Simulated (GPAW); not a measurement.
# STM contrast on 2H-VOSe monolayer

What would a tunnelling microscope show on 2H-VOSe monolayer?

Calculated with GPAW 26.7.0; GPAW, PAW setups; layer in a repeated cell with vacuum, relaxation of atoms and in-plane cell, in the first sound run; inputs show where later runs differ.

**1. The starting structure**

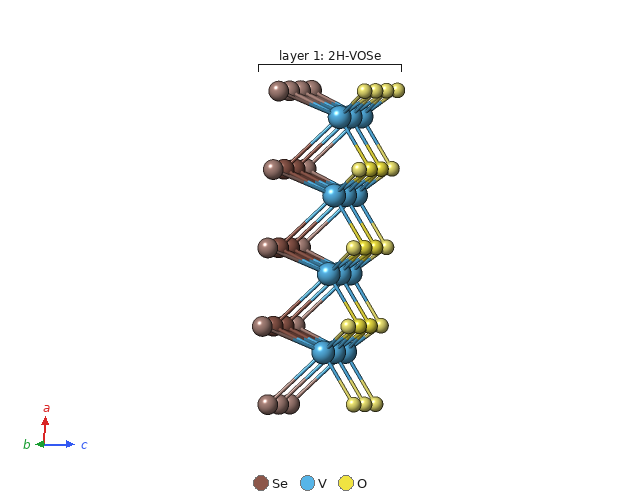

Start, viewed from the side, with the c axis across the page; selenium brown, vanadium blue, oxygen yellow. 3×2×1 cells are drawn. Some periodic images of atoms are drawn too.

The cell holds 3 atoms: 1 Se, 1 V and 1 O. Cell: a = 3.073 Å, b = 3.073 Å, c = 20.938 Å, α = 90.0°, β = 90.0°, γ = 120.0°. Vacuum lies along c.

**2. Relaxation**

Forces are removed first; all later runs use this geometry.

run.py

```python
import json
import numpy as np
from ase import Atoms
from ase.filters import FrechetCellFilter
from ase.optimize import BFGS
from gpaw import GPAW, PW

slab = Atoms(
    ['Se', 'V', 'O'],
    positions=[
        [-0.00000, 1.77403, 9.00000],
        [0.00000, 0.00000, 10.89663],
        [-0.00000, 1.77403, 11.93781]],
    cell=[[3.07271, 0.0, 0.0], [-1.53636, 2.66105, 0.0], [0.0, 0.0, 20.9378]],
    pbc=[True, True, True],
    magmoms=[0.0, 1.0, 0.0])

slab.calc = GPAW(mode=PW(600), xc='PBE', kpts={'size': (12, 12, 1), 'gamma': True},
                 occupations={'name': 'fermi-dirac', 'width': 0.05}, nbands='160%',
                 convergence={'density': 1e-05}, maxiter=200,
                 symmetry={'tolerance': 1e-3}, txt='slab.txt')
result = {}
# The in-plane cell is free; stress needs a cell that repeats along all three vectors
path = []
opt = BFGS(FrechetCellFilter(slab, mask=[1, 1, 0, 0, 0, 1]), maxstep=0.2)
opt.attach(lambda: path.append((slab.get_potential_energy(), slab.positions.tolist(), slab.get_forces().tolist())))
result['relaxed'] = bool(opt.run(fmax=0.02, steps=45))
result['path'] = path
result['cell'] = slab.cell.tolist()
print('in-plane lattice', slab.cell.cellpar().round(4)[[0, 1, 5]])
energy = slab.get_potential_energy()
fermi = slab.calc.get_fermi_level()
v = slab.calc.get_electrostatic_potential().mean((0, 1)) - fermi
n = slab.calc.get_pseudo_density().mean((0, 1))
L = slab.cell[2, 2]
z = np.arange(len(v)) * L / len(v)
low, high = slab.positions[:, 2].min(), slab.positions[:, 2].max()
below, above = np.interp([low - 6.8, high + 6.8], z, v)
slopes = [np.interp(x, z, np.gradient(v, z)) for x in (low - 6.8, high + 6.8)]
eps = np.array([[slab.calc.get_eigenvalues(k, s) for k in range(len(slab.calc.get_ibz_k_points()))]
                for s in range(slab.calc.get_number_of_spins())]) - fermi
top, bottom = eps[eps < 0].max(), eps[eps > 0].min()
dipole = slab.get_dipole_moment()[2]
print(f'energy {energy:.4f} eV, Fermi level {fermi:.4f} eV, dipole {dipole:.5f} e A')
print(f'potential 6.8 A off the faces, from the Fermi level: lower {below:.4f} eV, upper {above:.4f} eV')
print(f'slope of the potential there: lower {slopes[0]:.5f}, upper {slopes[1]:.5f} eV/A')
print(f'nearest levels on the mesh: {top:.4f} and {bottom:.4f} eV')
print('magnetic moment', round(slab.get_magnetic_moment(), 3))
result.update(energy=energy, fermi=fermi, dipole=dipole, below=below, above=above, slopes=slopes, edges=[top, bottom],
              z=z.tolist(), v=v.tolist(), n=n.tolist(), positions=slab.positions.tolist(),
              forces=slab.get_forces(apply_constraint=False).tolist(), moments=slab.get_magnetic_moments().tolist())
json.dump(result, open('result.json', 'w'))
```

On the command line:

```console
$ OMP_NUM_THREADS=1 OPENBLAS_NUM_THREADS=1 python run.py
```

The program printed:

```text
Step          Energy          fmax
BFGS:    0      -20.806303        2.094717
BFGS:    1      -20.913804        1.607636
BFGS:    2      -21.037714        0.649396
BFGS:    3      -21.055126        0.280857
BFGS:    4      -21.057042        0.155105
BFGS:    5      -21.057945        0.024185
BFGS:    6      -21.058067        0.020879
BFGS:    7      -21.058904        0.008809
in-plane lattice [  3.0211   3.0211 120.    ]
energy -21.0510 eV, Fermi level -1.9147 eV, dipole -0.06832 e A
potential 6.8 A off the faces, from the Fermi level: lower 5.1143 eV, upper 5.4596 eV
slope of the potential there: lower -0.07473, upper -0.07458 eV/A
nearest levels on the mesh: -0.0088 and 0.0593 eV
magnetic moment 0.687
```

It took 13 min on 1 thread of Arm Neoverse V1, shared host; peak memory 0.43 GiB.

This step gave:

| Property | Result |
| --- | --- |
| dipole along the normal | -0.06832 e·Å |
| levels nearest the Fermi level on the mesh | -0.008796, 0.05928 eV from the Fermi level |
| site moments | -0.03368, 0.5750, 0.03622 μB |
| sum of the site moments | 0.5776 μB |

The electrostatic potential energy of an electron (without an applied field's), less the Fermi level, planar mean by z:

| z (Å) | electrostatic potential energy of an electron (without an applied field's), less the Fermi level, planar mean (eV) |
| --- | --- |
| 0 | 5.29 |
| 1 | 5.21 |
| 2 | 5.14 |
| 3 | 5.06 |
| 4 | 4.99 |
| 5 | 4.91 |
| 6 | 4.83 |
| 7 | 4.65 |
| 8 | 2.35 |
| 9 | -24.2 |
| 10 | -3.98 |
| 11 | -16.7 |
| 12 | -7.70 |
| 13 | 5.51 |
| 14 | 5.79 |
| 15 | 5.73 |
| 16 | 5.65 |
| 17 | 5.58 |
| 18 | 5.51 |
| 19 | 5.43 |
| 20 | 5.36 |

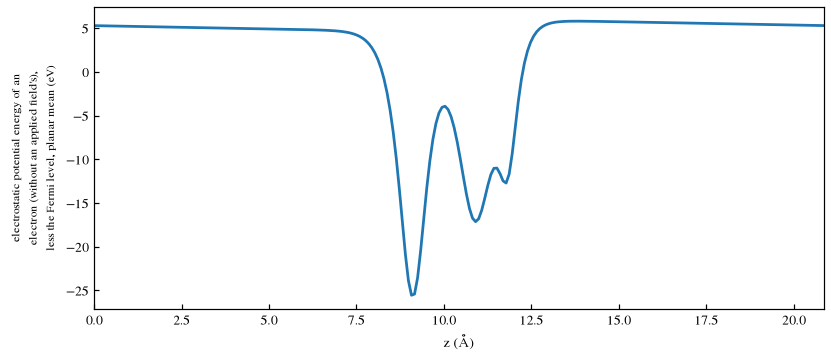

Electrostatic potential energy of an electron (without an applied field's), less the Fermi level, planar mean against z.

The pseudo valence density, planar mean oscillates, so the rows of the table below give means over windows of 2 Å about each position, cut where the curve ends. Its maxima inside the range that stand out by 2 % of the span (Å: e/Å³): 8.7: 0.452, 9.6: 0.508, 11.0: 1.88, 11.7: 0.970. Its minima: 9.1: 0.237, 10.1: 0.368, 11.5: 0.917.

Table of pseudo valence density, planar mean by z; means over each step:

```
z (Å)  pseudo valence density, planar mean (e/Å³)
    4                                      2.1e-6
    6                                      9.5e-4
    8                                       0.174
   10                                       0.705
   12                                       0.697
   14                                     0.00400
   16                                      3.5e-6
```

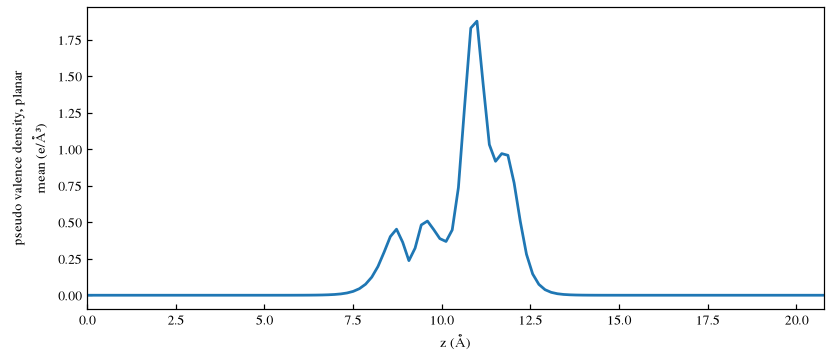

Pseudo valence density, planar mean, plotted against z.

Site moment by atom:

```csv
atom,site moment (μB)
Se1,-0.034
V2,0.575
O3,0.036
```

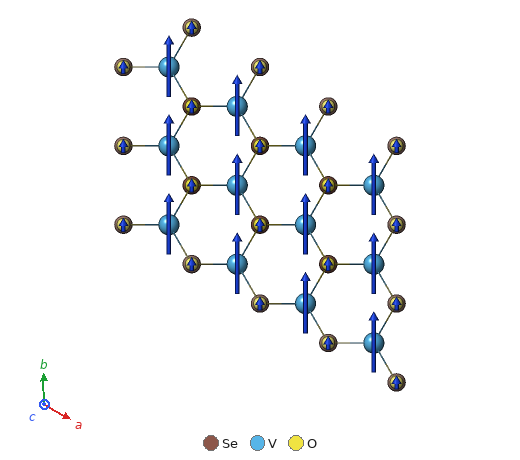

Site moment as arrows, the longest 0.575 μB. Up and down stand for the sign. Arrows give size and sign along the axis of quantisation, drawn up and down the page. Each arrow also spans its atom, so small moments look longer than they are. 3×2×1 cells are drawn. Some periodic images of atoms are drawn too.

The relaxation lowered the energy of the cell by 0.252 eV (energies extrapolated to zero smearing; the optimiser's log prints free energies). The largest force left on a free atom is 0.0088 eV/Å.

**3. Plane waves, PBE**

The work function is the vacuum plateau of the electrostatic potential less the Fermi level; a dipole layer lets the two faces have plateaus of their own.

This step: GPAW, PAW setups; slab in vacuum (GPAW 26.7.0).

The cell differs from the one that the last finished run ended in (c 20.938 → 20.714 Å).

run.py

```python
import json
import numpy as np
from ase import Atoms
from ase.dft.stm import STM
from gpaw import GPAW, PW

slab = Atoms(
    ['Se', 'V', 'O'],
    positions=[
        [-0.00000, 1.74423, 9.00000],
        [0.00000, -0.00000, 10.79602],
        [-0.00000, 1.74423, 11.71378]],
    cell=[[3.0211, -0.0, 0.0], [-1.51056, 2.61636, 0.0], [0.0, 0.0, 20.7138]],
    pbc=[True, True, False],
    magmoms=[0.0, 1.0, 0.0])

slab.calc = GPAW(mode=PW(500), xc='PBE', kpts={'size': (12, 12, 1), 'gamma': True},
                 occupations={'name': 'fermi-dirac', 'width': 0.05}, nbands='160%',
                 convergence={'density': 1e-05}, maxiter=200,
                 poissonsolver={'dipolelayer': 'xy'},
                 symmetry={'tolerance': 1e-3}, txt='slab.txt')
result = {}
energy = slab.get_potential_energy()
fermi = slab.calc.get_fermi_level()
v = slab.calc.get_electrostatic_potential().mean((0, 1)) - fermi
n = slab.calc.get_pseudo_density().mean((0, 1))
L = slab.cell[2, 2]
z = np.arange(len(v)) * L / len(v)
low, high = slab.positions[:, 2].min(), slab.positions[:, 2].max()
below, above = np.interp([low - 6.8, high + 6.8], z, v)
slopes = [np.interp(x, z, np.gradient(v, z)) for x in (low - 6.8, high + 6.8)]
eps = np.array([[slab.calc.get_eigenvalues(k, s) for k in range(len(slab.calc.get_ibz_k_points()))]
                for s in range(slab.calc.get_number_of_spins())]) - fermi
top, bottom = eps[eps < 0].max(), eps[eps > 0].min()
dipole = slab.get_dipole_moment()[2]
print(f'energy {energy:.4f} eV, Fermi level {fermi:.4f} eV, dipole {dipole:.5f} e A')
print(f'potential 6.8 A off the faces, from the Fermi level: lower {below:.4f} eV, upper {above:.4f} eV')
print(f'slope of the potential there: lower {slopes[0]:.5f}, upper {slopes[1]:.5f} eV/A')
print(f'nearest levels on the mesh: {top:.4f} and {bottom:.4f} eV')
print('magnetic moment', round(slab.get_magnetic_moment(), 3))
result.update(energy=energy, fermi=fermi, dipole=dipole, below=below, above=above, slopes=slopes, edges=[top, bottom],
              z=z.tolist(), v=v.tolist(), n=n.tolist(), positions=slab.positions.tolist(),
              forces=slab.get_forces(apply_constraint=False).tolist(), moments=slab.get_magnetic_moments().tolist())

# Images need the states of the whole zone, up to time reversal
slab.calc = slab.calc.fixed_density(symmetry={'point_group': False}, txt='states.txt', nbands='220%',
                                    convergence={'bands': 'CBM+0.8'})
stm = STM(slab)
result['stm'] = []
for bias in [-0.5, 0.5]:
    height = high + 3.0
    current = stm.get_averaged_current(bias, height)
    x, y, h = stm.scan(bias, current)
    i, f = divmod(height / L * stm.ldos.shape[2], 1)
    I = abs((1 - f) * stm.ldos[:, :, int(i)] + f * stm.ldos[:, :, int(i) + 1])
    print(f'bias {bias} V: mean current at 3.0 A {current:.4e}, corrugation {np.ptp(h):.4f} A')
    result['stm'].append(dict(bias=bias, current=current, h=(h - high).tolist(), I=I.tolist()))
json.dump(result, open('result.json', 'w'))
```

The program printed:

```text
energy -20.7062 eV, Fermi level -1.8935 eV, dipole -0.05358 e A
potential 6.8 A off the faces, from the Fermi level: lower 4.6974 eV, upper 5.9199 eV
slope of the potential there: lower -0.00093, upper 0.00058 eV/A
nearest levels on the mesh: -0.0106 and 0.0588 eV
magnetic moment 0.683
bias -0.5 V: mean current at 3.0 A 2.4739e-06, corrugation 0.3363 A
bias 0.5 V: mean current at 3.0 A 4.9253e-06, corrugation 0.2701 A
```

Elapsed: 4.2 min, on 1 thread; peak memory 0.67 GiB.

Numbers from this step:

```yaml
dipole_along_the_normal: -0.05358 e·Å
levels_nearest_the_fermi_level_on_the_mesh: -0.01056, 0.05884 eV from the Fermi level
upper_work_function: 5.920 eV
lower_work_function: 4.697 eV
site_moments: -0.03329, 0.5716, 0.03617 μB
corrugation_minus_0p5: 0.3363 Å
corrugation_0p5: 0.2701 Å
sum_of_the_site_moments: 0.5745 μB
```

Electrostatic potential energy of an electron (without an applied field's), less the Fermi level, planar mean against z:

```csv
z (Å),"electrostatic potential energy of an electron (without an applied field's), less the Fermi level, planar mean (eV)"
0,5.31
1,4.70
2,4.70
3,4.70
4,4.70
5,4.70
6,4.69
7,4.54
8,1.41
9,-25.6
10,-4.30
11,-15.4
12,-3.97
13,5.67
14,5.91
15,5.92
16,5.92
17,5.92
18,5.92
19,5.92
20,5.92
```

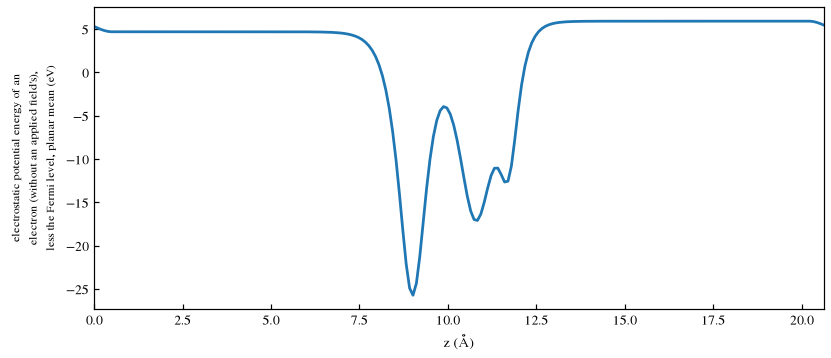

Electrostatic potential energy of an electron (without an applied field's), less the Fermi level, planar mean against z.

The pseudo valence density, planar mean oscillates, so the rows of the table below give means over windows of 2 Å about each position, cut where the curve ends. Its maxima inside the range that stand out by 2 % of the span (Å: e/Å³): 8.6: 0.451, 9.4: 0.511, 10.7: 1.88. Its minima: 9.0: 0.237, 10.0: 0.366.

Table of pseudo valence density, planar mean by z; means over each step:

```
z (Å)  pseudo valence density, planar mean (e/Å³)
    4                                      3.5e-6
    6                                     0.00140
    8                                       0.190
   10                                       0.778
   12                                       0.610
   14                                     0.00266
   16                                      2.9e-6
```

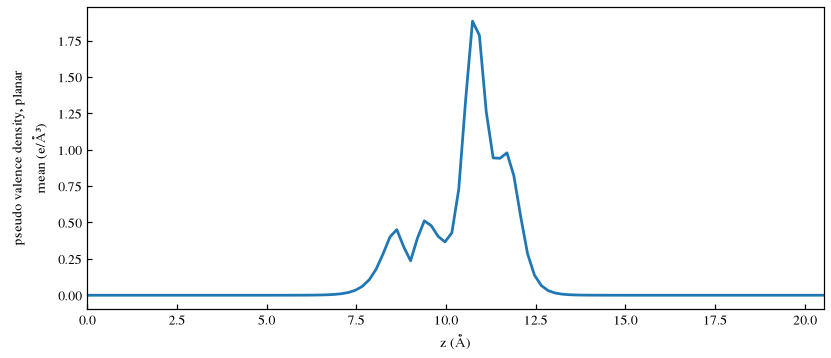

Pseudo valence density, planar mean against z.

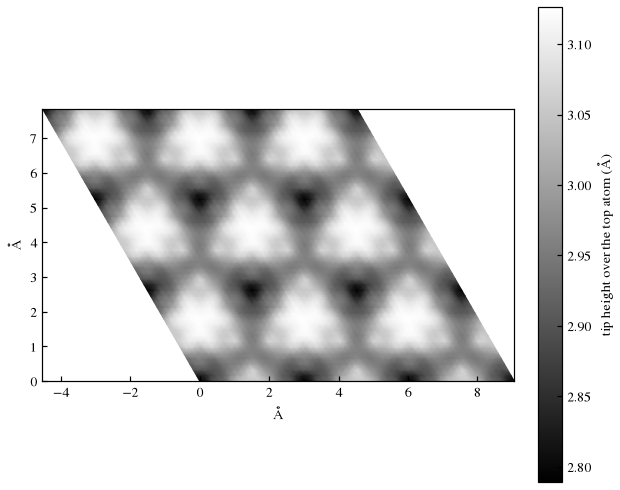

Tip height over the top atom over a1 and a2. Sample bias -0.5 V, constant current at the mean current 3.0 Å over the top atom. The cell is repeated, with its origin at the lower left corner.

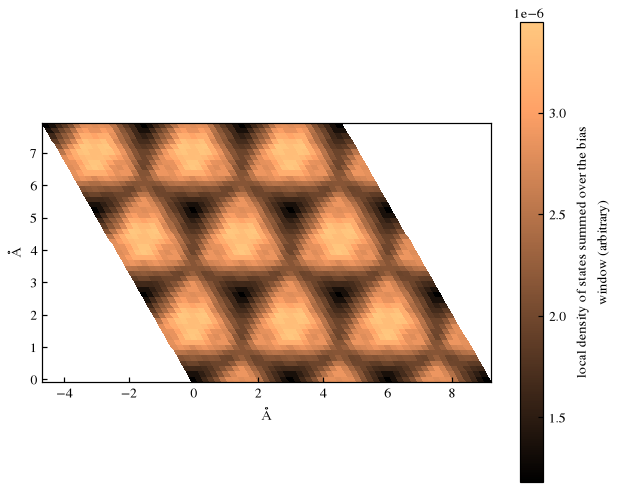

Local density of states summed over the bias window over a1 and a2. Sample bias -0.5 V, constant height 3.0 Å over the top atom. The cell is repeated, with its origin at the lower left corner.

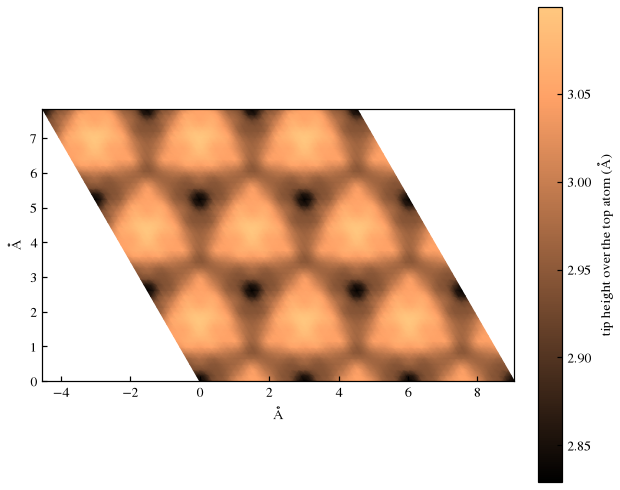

Tip height over the top atom over a1 and a2. Sample bias 0.5 V, constant current at the mean current 3.0 Å over the top atom. The cell is repeated, with its origin at the lower left corner.

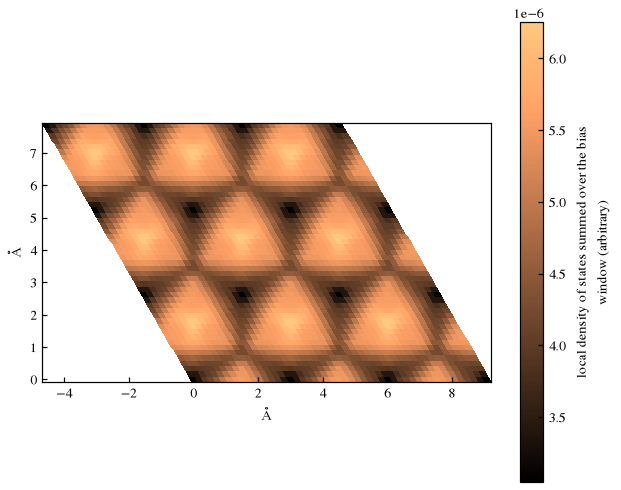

Local density of states summed over the bias window over a1 and a2. Sample bias 0.5 V, constant height 3.0 Å over the top atom. The cell is repeated, with its origin at the lower left corner.

The potential is flat to 9.3e-4 eV/Å where it is read, so the vacuum is wide enough.

**4. A changed run**

One more run, with changed settings.

Changes to run.py since step 3:

```diff
@@ -3,4 +3,4 @@
 from ase import Atoms
-from ase.dft.stm import STM
 from gpaw import GPAW, PW
+from gpaw.external import ConstantElectricField
 
@@ -13,3 +13,3 @@
     cell=[[3.0211, -0.0, 0.0], [-1.51056, 2.61636, 0.0], [0.0, 0.0, 20.7138]],
-    pbc=[True, True, False],
+    pbc=[True, True, True],
     magmoms=[0.0, 1.0, 0.0])
@@ -18,4 +18,4 @@
                  occupations={'name': 'fermi-dirac', 'width': 0.05}, nbands='160%',
-                 convergence={'density': 1e-05}, maxiter=200,
-                 poissonsolver={'dipolelayer': 'xy'},
+                 convergence={'density': 1e-05}, maxiter=100,
+                 external=ConstantElectricField(0.1, [0, 0, 1]),
                  symmetry={'tolerance': 1e-3}, txt='slab.txt')
@@ -43,16 +43,2 @@
               forces=slab.get_forces(apply_constraint=False).tolist(), moments=slab.get_magnetic_moments().tolist())
-
-# Images need the states of the whole zone, up to time reversal
-slab.calc = slab.calc.fixed_density(symmetry={'point_group': False}, txt='states.txt', nbands='220%',
-                                    convergence={'bands': 'CBM+0.8'})
-stm = STM(slab)
-result['stm'] = []
-for bias in [-0.5, 0.5]:
-    height = high + 3.0
-    current = stm.get_averaged_current(bias, height)
-    x, y, h = stm.scan(bias, current)
-    i, f = divmod(height / L * stm.ldos.shape[2], 1)
-    I = abs((1 - f) * stm.ldos[:, :, int(i)] + f * stm.ldos[:, :, int(i) + 1])
-    print(f'bias {bias} V: mean current at 3.0 A {current:.4e}, corrugation {np.ptp(h):.4f} A')
-    result['stm'].append(dict(bias=bias, current=current, h=(h - high).tolist(), I=I.tolist()))
 json.dump(result, open('result.json', 'w'))
```

The program printed:

```text
energy -20.7026 eV, Fermi level -1.9061 eV, dipole -0.04319 e A
potential 6.8 A off the faces, from the Fermi level: lower 5.2196 eV, upper 5.4304 eV
slope of the potential there: lower -0.04868, upper -0.04713 eV/A
nearest levels on the mesh: -0.0112 and 0.0591 eV
magnetic moment 0.682
```

The job ended after 4.2 min (1 thread; peak memory 0.49 GiB).

The run finished. A setting was moved off its sound value on purpose, so it serves as a test and not as the result.

The fault put into the input: a field without a dipole layer in a repeating cell (field = 0.1, dipole = false and pbc_z = true).

The two runs compared:

```
                     quantity   this run  sound run  difference
dipole along the normal (e·Å)  -0.043189  -0.053577      0.0104
 sum of the site moments (μB)    0.57370    0.57450     -7.9e-4
```

One result that differs is the dipole along the normal, -0.0432 e·Å against -0.0536 e·Å.

**5. Outcome**

```
work function, upper and lower face : 5.920 and 4.697 eV
dipole along the normal             : -0.0536 e Å
corrugation at -0.5 V               : 0.336 Å
corrugation at 0.5 V                : 0.270 Å as printed, 0.21 Å or less without short-wave noise
```

**Reading.** At 0.5 V GPAW's map carries short-wave noise, which can't be real at this height: without waves under 1.5 Å it spans 0.21 Å against 0.27 Å printed. The reading below uses the filtered value, which may still be too high. The corrugation at constant current is largest at -0.5 V, where the tip height varies by 0.34 Å over the cell. Negative sample bias images filled states, positive bias empty ones. The two faces differ by 1.2 eV, the step that the slab's dipole makes (e p/(ε0 A) gives 1.2 eV), so the dipole layer is needed. The images are of Tersoff-Hamann type: an s-wave tip, no tip-sample forces, heights closer than in a microscope. The relaxation of atoms and cell ran in a fully periodic cell without the dipole layer, so the atoms of this polar layer felt a small spurious field. One magnetic start was tried; another order may lie lower. The layer's cell and atoms come from the relaxation; spin-orbit coupling and temperature are left out.

[Logs are printed without paths, hosts, clocks, repeated set-up lines and the standing remarks that a program may print on its own settings, such as how far it seeks lower states.]

[Hosts, paths, dates, database ids (printed as entryN), source tags and the programs' standing remarks are cut or masked in the printed files.]
